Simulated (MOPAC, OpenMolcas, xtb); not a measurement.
AlClOF (SMILES [O][Al]([F])[Cl]): the dipole moment, rung by rung

AlClOF has 4 atoms, charge 0, and is taken as a doublet. SMILES: `[O][Al]([F])[Cl]`. Geometry: relaxed at PBE0-D4/def2-TZVP.

Quantity: the dipole moment, in D. The values are calculated.

```json
{"level": "PM3", "kind": "semi-empirical", "program": "MOPAC", "value (D)": "1.07"}
{"level": "GFN0-xTB", "kind": "semi-empirical", "program": "xtb", "value (D)": "2.81"}
{"level": "UHF/6-311+G**", "kind": "Hartree–Fock", "program": "OpenMolcas", "value (D)": "0.50"}
{"level": "USVWN5/6-311+G**", "kind": "LDA", "program": "OpenMolcas", "value (D)": "1.11"}
{"level": "U-revPBE/6-311+G**", "kind": "GGA", "program": "OpenMolcas", "value (D)": "0.78"}
{"level": "U-r2SCAN/6-311+G**", "kind": "meta-GGA", "program": "OpenMolcas", "value (D)": "0.61"}
{"level": "UM06-L/6-311+G**", "kind": "meta-GGA", "program": "OpenMolcas", "value (D)": "0.64"}
{"level": "UPBE0/6-311+G**", "kind": "global hybrid", "program": "OpenMolcas", "value (D)": "0.57"}
```

The values span 0.50 to 2.81 D. Magnitudes only.

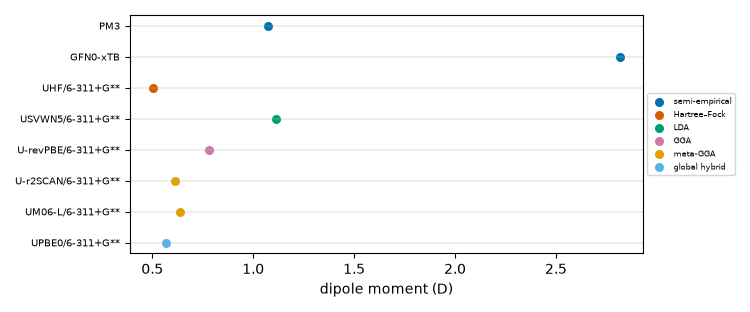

The values of the table, level by level.

Wall times with 4 atoms in the input: OpenMolcas (6 runs), 16 to 59 s each on one thread of Arm Neoverse V2. The times give a sense of scale. The hosts were shared, so the times are rough.
